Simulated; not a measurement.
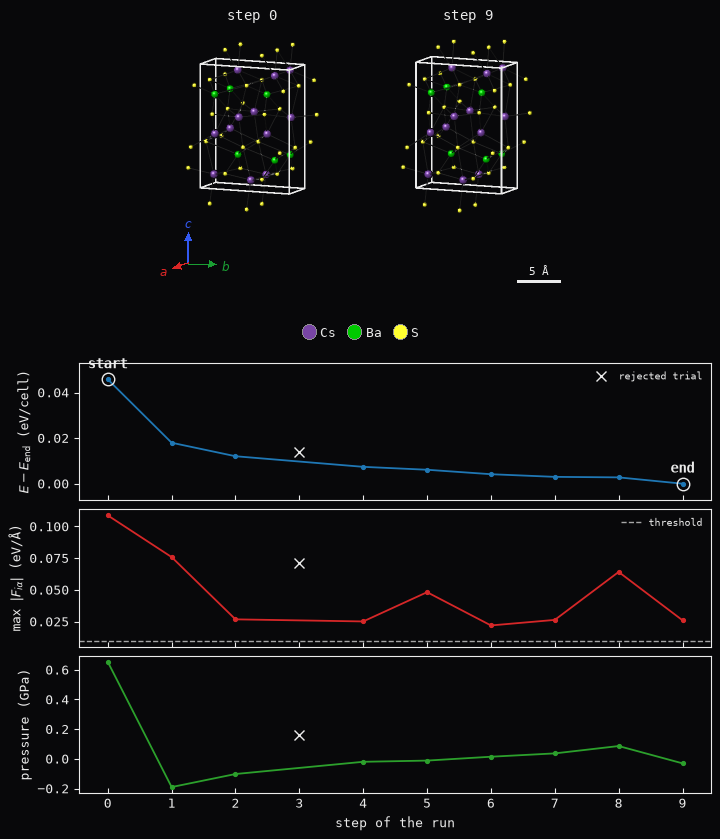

First and last geometry of a relaxation of a crystal of Cs₂BaS₂ (built on the Na2PdS2-36 type type), with the history of the run. A ball-and-stick model of the conventional cell (2 times the calculation's cell), seen slightly off an axis. Lengths and directions refer to the drawn axes.

Level of theory: DFT, r2SCAN+rVV10, plane waves, PAW. Settings: plane-wave cutoff 500 eV; k-point mesh 6 × 2 × 6; occupations fermi dirac; smearing width 0.03 eV; no spin polarisation; cell and atoms relaxed; force threshold 0.01 eV/Å; at most 120 steps.

### Read the history and describe the run.

The run was cut off at its time limit before the relaxation converged, so the last structure is only a point on the way. The largest moves relative to the cell, 0.21 Å, are those of S atoms. By element the largest moves are S 0.21 Å, Ba 0.18 Å, Cs 0.17 Å. Cell: a 4.504 → 4.592 Å (+2.0 %), b 11.419 → 10.967 Å (−4.0 %), c 14.734 → 14.959 Å (+1.5 %). Volume −0.6 %. Near-neighbour distances that change, for instance: Ba–S 4.276 → 3.822 Å, Cs–S 3.590 → 3.704 Å, Ba–S 3.062 → 3.167 Å, Cs–S 3.561 → 3.656 Å. Bond angles that change, for instance: S–Cs–S 156.7° → 162.7°, S–Cs–S 115.4° → 110.0°, S–Cs–S 91.6° → 86.3°. The space group stays Cmc2_1 (No. 36). The energy falls by 45.8 meV per cell of the calculation in 8 accepted moves (9 points after the start). Largest force component: 0.11 eV/Å at the start, 0.026 eV/Å at the end. Pressure: 0.65 GPa at the start and −0.03 GPa at the end. The line search rejected the trial step at point 3 of the run. The run took 7.6 min on 4 threads of Arm Neoverse V2 (shared host), peak memory 2.2 GiB.

| step | E − E(0), meV/atom | largest force component, eV/Å | pressure, GPa | volume, Å³/atom | note |
| --- | --- | --- | --- | --- | --- |
| 0 | 0.00 | 0.1087 | 0.65 | 37.890 |  |
| 1 | -2.78 | 0.0759 | -0.19 | 38.536 |  |
| 2 | -3.37 | 0.0268 | -0.10 | 38.412 |  |
| 3 | -3.18 | 0.0709 | 0.16 | 37.781 | rejected |
| 4 | -3.84 | 0.0251 | -0.02 | 38.114 |  |
| 5 | -3.97 | 0.0482 | -0.01 | 38.022 |  |
| 6 | -4.16 | 0.0220 | 0.01 | 37.791 |  |
| 7 | -4.28 | 0.0263 | 0.04 | 37.672 |  |
| 8 | -4.30 | 0.0641 | 0.09 | 37.436 |  |
| 9 | -4.58 | 0.0260 | -0.03 | 37.669 |  |
